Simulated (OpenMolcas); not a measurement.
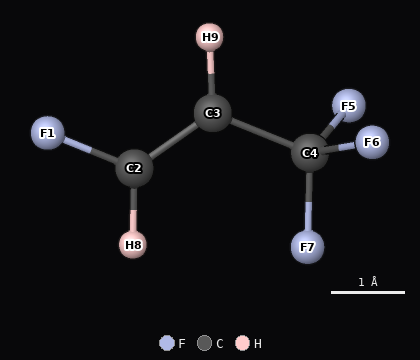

*The structure (ball-and-stick view, seen at a tilt; atoms are numbered from 1 in the order of the input).*

Bond lengths as drawn: C–C 1.32 to 1.49 Å, C–F 1.33 to 1.34 Å and C–H 1.08 Å.

Single-point calculation, with input and output: C3H2F4 (part 1 of 2)

The run: single-point calculation of C3H2F4. Method and program: HF/ANO-RCC-MB, RHF, DKH2 (OpenMolcas 26.06).

The geometry comes from this level: PBE0-D4/def2-TZVP.

**Input**
```
&GATEWAY
Coord = struct.xyz
Basis = ANO-RCC-MB
Group = NoSym
&SEWARD
&SCF
PrOrbitals = 0
&LOCALISATION
Occupied
Freeze
Pipek-Mezey
&LOCALISATION
FileOrb = $Project.LocOrb
Virtual
Pipek-Mezey
```

**File struct.xyz**
```
9

F      0.590290    -2.058840     1.419150
C      0.552520    -1.156780     0.448730
C     -0.245360    -0.108770     0.511630
C     -0.289000     0.902920    -0.574830
F     -1.519290     1.000270    -1.099280
F      0.030820     2.122030    -0.117010
F      0.551000     0.620850    -1.578300
H      1.230340    -1.380110    -0.366320
H     -0.901340     0.058430     1.356220
```

Run as:
```bash
export MOLCAS_MEM=1860
pymolcas step1.input > step1.log
```

**Log**
```
--- Start Module: gateway ---

                                              &GATEWAY

                       available to each process: 1.9 GB of memory, 1 thread

++    Symmetry information:
      ---------------------

                    Character Table for C1

                             E
                    a        1  x, y, xy, Rz, z, xz, Ry, yz, Rx, I
--

++    Basis set information:
      ----------------------

      Basis set label: F.ANO-RCC...2S1P.

      Electronic valence basis set:
      ------------------
      Associated Effective Charge   9.000000 au
      Associated Actual Charge      9.000000 au
      Nuclear Model: Point charge

      Shell  nPrim  nBasis  Cartesian Spherical Contaminant
         s      14       2        X
         p       9       1        X

      Basis set label: C.ANO-RCC...2S1P.

      Electronic valence basis set:
      ------------------
      Associated Effective Charge   6.000000 au
      Associated Actual Charge      6.000000 au
      Nuclear Model: Point charge

      Shell  nPrim  nBasis  Cartesian Spherical Contaminant
         s      14       2        X
         p       9       1        X

      Basis set label: F.ANO-RCC...2S1P.

      Electronic valence basis set:
      ------------------
      Associated Effective Charge   9.000000 au
      Associated Actual Charge      9.000000 au
      Nuclear Model: Point charge

      Shell  nPrim  nBasis  Cartesian Spherical Contaminant
         s      14       2        X
         p       9       1        X

      Basis set label: H.ANO-RCC...1S.

      Electronic valence basis set:
      ------------------
      Associated Effective Charge   1.000000 au
      Associated Actual Charge      1.000000 au
      Nuclear Model: Point charge

      Shell  nPrim  nBasis  Cartesian Spherical Contaminant
         s       8       1        X
--

++    Molecular structure info:
      -------------------------

                    ************************************************
                    **** Cartesian Coordinates / bohr, angstrom ****
                    ************************************************

     Center  Label                x              y              z                     x              y              z
        1      F1               1.115486      -3.890644       2.681805              0.590290      -2.058840       1.419150
        2      C2               1.044111      -2.185997       0.847977              0.552520      -1.156780       0.448730
        3      C3              -0.463663      -0.205546       0.966841             -0.245360      -0.108770       0.511630
        4      C4              -0.546131       1.706272      -1.086271             -0.289000       0.902920      -0.574830
        5      F5              -2.871042       1.890236      -2.077338             -1.519290       1.000270      -1.099280
        6      F6               0.058241       4.010056      -0.221117              0.030820       2.122030      -0.117010
        7      F7               1.041239       1.173236      -2.982555              0.551000       0.620850      -1.578300
        8      H8               2.325006      -2.608030      -0.692244              1.230340      -1.380110      -0.366320
        9      H9              -1.703286       0.110417       2.562884             -0.901340       0.058430       1.356220

                    ***************************************
                    *    InterNuclear Distances / bohr    *
                    ***************************************

               1 F1            2 C2            3 C3            4 C4            5 F5            6 F6
    1 F1       0.000000
    2 C2       2.504763        0.000000
    3 C3       4.360592        2.491928        0.000000
    4 C4       6.948729        4.628168        2.806620        0.000000
    5 F5       8.482949        6.364085        4.410759        2.534022        0.000000
    6 F6       8.483264        6.364430        4.410773        2.534004        4.064467        0.000000
    7 F7       7.598247        5.094844        4.445615        2.529775        4.079148        4.079138
    8 H8       3.806868        2.047213        4.037471        5.197295        7.010834        7.011365
    9 H9       4.895723        3.970216        2.045447        4.147541        5.105201        5.104980

               7 F7            8 H8            9 H9
    7 F7       0.000000
    8 H8       4.603428        0.000000
    9 H9       6.278049        5.849183        0.000000

                    *******************************************
                    *    InterNuclear Distances / angstrom    *
                    *******************************************

               1 F1            2 C2            3 C3            4 C4            5 F5            6 F6
    1 F1       0.000000
    2 C2       1.325464        0.000000
    3 C3       2.307526        1.318671        0.000000
    4 C4       3.677109        2.449121        1.485199        0.000000
    5 F5       4.488983        3.367729        2.334073        1.340947        0.000000
    6 F6       4.489150        3.367911        2.334081        1.340937        2.150823        0.000000
    7 F7       4.020819        2.696075        2.352518        1.338699        2.158592        2.158587
    8 H8       2.014508        1.083339        2.136537        2.750290        3.709974        3.710254
    9 H9       2.590705        2.100948        1.082404        2.194784        2.701556        2.701439

               7 F7            8 H8            9 H9
    7 F7       0.000000
    8 H8       2.436029        0.000000
    9 H9       3.322200        3.095255        0.000000

                    **************************************
                    *    Valence Bond Angles / degree    *
                    **************************************
                          Atom centers                 Phi
                      1 F1       2 C2       3 C3       121.55
                      1 F1       2 C2       8 H8       113.12
                      3 C3       2 C2       8 H8       125.33
                      2 C2       3 C3       4 C4       121.62
                      2 C2       3 C3       9 H9       121.78
                      4 C4       3 C3       9 H9       116.60
                      3 C3       4 C4       5 F5       111.25
                      3 C3       4 C4       6 F6       111.26
                      3 C3       4 C4       7 F7       112.73
                      5 F5       4 C4       6 F6       106.64
                      5 F5       4 C4       7 F7       107.33
                      6 F6       4 C4       7 F7       107.33

           ***************************************************************
           *              Valence Dihedral Angles / degree               *
           ***************************************************************
                    Atom centers                       Phi1     Phi2     Theta
           1 F1       2 C2       3 C3       4 C4        121.55   121.62  -180.00
           1 F1       2 C2       3 C3       9 H9        121.55   121.78    -0.00
           8 H8       2 C2       3 C3       9 H9        125.33   121.78   180.00
           4 C4       3 C3       2 C2       8 H8        121.62   125.33     0.00
           2 C2       3 C3       4 C4       5 F5        121.62   111.25   120.61
           2 C2       3 C3       4 C4       6 F6        121.62   111.26  -120.64
           2 C2       3 C3       4 C4       7 F7        121.62   112.73    -0.01
           5 F5       4 C4       3 C3       9 H9        111.25   116.60   -59.38
           6 F6       4 C4       3 C3       9 H9        111.26   116.60    59.37
           7 F7       4 C4       3 C3       9 H9        112.73   116.60   179.99
--

            Nuclear Potential Energy            319.65074338 au

--- Stop Module: gateway /rc=_RC_ALL_IS_WELL_ ---

--- Start Module: seward ---

                                              &SEWARD

                       available to each process: 1.9 GB of memory, 1 thread

               SEWARD will generate:
                  Multipole Moment integrals up to order  2
                  Kinetic Energy integrals
                  Nuclear Attraction integrals (point charge)
                  One-Electron Hamiltonian integrals
                  Velocity integrals
                  Relativistic Douglas-Kroll-Hess integrals:
                    - Parametrization         : EXP
                    - DKH order of Hamiltonian: 2
                    - DKH order of Properties : 0
                         - multipole moment operators
                         - electric potential operators
                         - contact operators
                  Orbital angular momentum around ( -0.1002   0.4362  -0.3399 )
                  Velocity quadrupole around ( -0.1002   0.4362  -0.3399 )
                  Atomic mean-field integrals
                  Two-Electron Repulsion integrals

                   Integrals are discarded if absolute value <: 1.00E-14
                   Integral cutoff threshold is set to       <: 1.00E-16

            Nuclear Potential Energy            319.65074338 au

      Basis set specifications :
      Symmetry species         a
      Basis functions           37

--- Stop Module: seward /rc=_RC_ALL_IS_WELL_ ---
--- Module seward spent 3 seconds ---

--- Start Module: scf ---

                                                &SCF

                       available to each process: 1.9 GB of memory, 1 thread

++    Input section:
      --------------

      Header of the integral files:

      Cartesian coordinates in angstrom:
      -----------------------------------------------------
      No.  Label        X            Y            Z
      -----------------------------------------------------
       1   F1         0.59029000  -2.05884000   1.41915000
       2   C2         0.55252000  -1.15678000   0.44873000
       3   C3        -0.24536000  -0.10877000   0.51163000
       4   C4        -0.28900000   0.90292000  -0.57483000
       5   F5        -1.51929000   1.00027000  -1.09928000
       6   F6         0.03082000   2.12203000  -0.11701000
       7   F7         0.55100000   0.62085000  -1.57830000
       8   H8         1.23034000  -1.38011000  -0.36632000
       9   H9        -0.90134000   0.05843000   1.35622000
      -----------------------------------------------------
      Nuclear repulsion energy =  319.65074338
--

++    Orbital specifications:
      -----------------------

      Symmetry species               1
                                     a
      Frozen orbitals                0
      Occupied orbitals             28
      Secondary orbitals             9
      Deleted orbitals               0
      Total number of orbitals      37
      Number of basis functions     37
--

      Molecular charge                           0.000

++    Optimization specifications:
      ----------------------------

      SCF Algorithm: Conventional
      Minimized density differences are used
      Number of density matrices in core                 5
      Maximum number of NDDO SCF iterations            400
      Maximum number of HF SCF iterations              400
      Threshold for SCF energy change             1.00E-09
      Threshold for density matrix                1.00E-04
      Threshold for Fock matrix                   1.50E-04
      Threshold for linear dependence             1.00E-09
      Threshold at which DIIS is turned on        1.50E-01
      Maximum depth in the DIIS procedure                5
      Maximum depth in the BFGS Hessian update          30
      Threshold at which QNR/C2DIIS is turned on  7.50E-02
      Threshold for Norm(delta) (QNR/C2DIIS)      1.00E-03
      All orbitals punched on: SCFORB
--

      Input vectors read from INPORB
      Orbital file label: *Guess orbitals

++ Convergence information
                                   SCF        iterations: Energy and convergence statistics

Iter     Tot. SCF        One-elec.       Two-elec.     Energy      Max Dij or  Max Fij      DNorm      TNorm      AccCon     Time
         Energy          Energy          Energy        Change      Delta Norm                                                in Sec.
   1  -512.213372571 -1342.295309658   510.431193704   0.00E+00    2.88E-01*   1.39E-01*    1.05E+01   1.15E+02   None         0.
   2  -512.552291437 -1344.140312926   511.937278107  -3.39E-01*   8.99E-02*   3.52E-02*    2.36E+00   1.16E+02   EDIIS        0.
   3  -512.574542437 -1344.137506048   511.912220229  -2.23E-02*   1.92E-02*   9.69E-03*    5.41E-01   1.16E+02   c2DIIS       0.
   4  -512.577060878 -1344.250581180   512.022776920  -2.52E-03*   1.42E-02*   5.65E-03*    1.17E-01   1.16E+02   QNRc2DIIS    0.
   5  -512.577429406 -1344.237724292   512.009551503  -3.69E-04*   6.65E-03*   1.85E-03*    3.13E-02   1.16E+02   QNRc2DIIS    0.
   6  -512.577506444 -1344.247078536   512.018828709  -7.70E-05*   8.84E-04    2.94E-04*    7.31E-03   1.16E+02   QNRc2DIIS    0.
   7  -512.577508000 -1344.246179778   512.017928396  -1.56E-06*   3.47E-04    7.54E-05     1.26E-03   1.16E+02   QNRc2DIIS    0.
   8  -512.577508181 -1344.245067948   512.016816385  -1.81E-07*   9.30E-05    3.29E-05     2.73E-04   1.16E+02   QNRc2DIIS    0.
   9  -512.577508192 -1344.244959695   512.016708120  -1.15E-08*   2.53E-05    5.60E-06     8.23E-05   1.16E+02   QNRc2DIIS    0.
  10  -512.577508193 -1344.245016130   512.016764554  -8.35E-10    2.89E-06    7.65E-07     1.31E-04   1.16E+02   QNRc2DIIS    0.

       Convergence after  10 Iterations
--

 *****************************************************************************************************************************
 *                                             SCF/KS-DFT Program, Final results                                             *
 *                                                       Final Results                                                       *
 *****************************************************************************************************************************

::    Total SCF energy                               -512.5775081932
      One-electron energy                           -1344.2450161301
      Two-electron energy                             512.0167645542
      Nuclear repulsion energy                        319.6507433826
      Kinetic energy (interpolated)                   516.7204300113
      Virial theorem                                    0.9919822760
      Total spin, S(S+1)                                0.0000000000
      Total spin, S                                     0.0000000000
      Max non-diagonal density matrix element           0.0000027782
      Max non-diagonal Fock matrix element              0.0000003878

      No orbitals printed

++    Molecular charges:
      ------------------

      Mulliken charges per centre
      ---------------------------

                F1      C2      C3      C4      F5      F6      F7      H8      H9
      Total    9.2886  5.8589  6.2062  5.2142  9.2967  9.2967  9.2992  0.7666  0.7729

      N-E     -0.2886  0.1411 -0.2062  0.7858 -0.2967 -0.2967 -0.2992  0.2334  0.2271

      Total electronic charge=   56.000000

      Total            charge=   -0.000000
--

++    Static properties:
      ------------------

      LoProp Charges per center

                   F1       C2       C3       C4       F5       F6       F7       H8       H9
      Nuclear      9.0000   6.0000   6.0000   6.0000   9.0000   9.0000   9.0000   1.0000   1.0000
      Electronic  -9.2011  -5.8393  -6.1959  -5.3653  -9.2312  -9.2312  -9.2313  -0.8561  -0.8487

      Total       -0.2011   0.1607  -0.1959   0.6347  -0.2312  -0.2312  -0.2313   0.1439   0.1513
--
```

Cost: the OpenMolcas run behind this (9 atoms in its input) took 5.1 s of wall time on one thread of Arm Neoverse V1. The host was shared, so the time is rough.
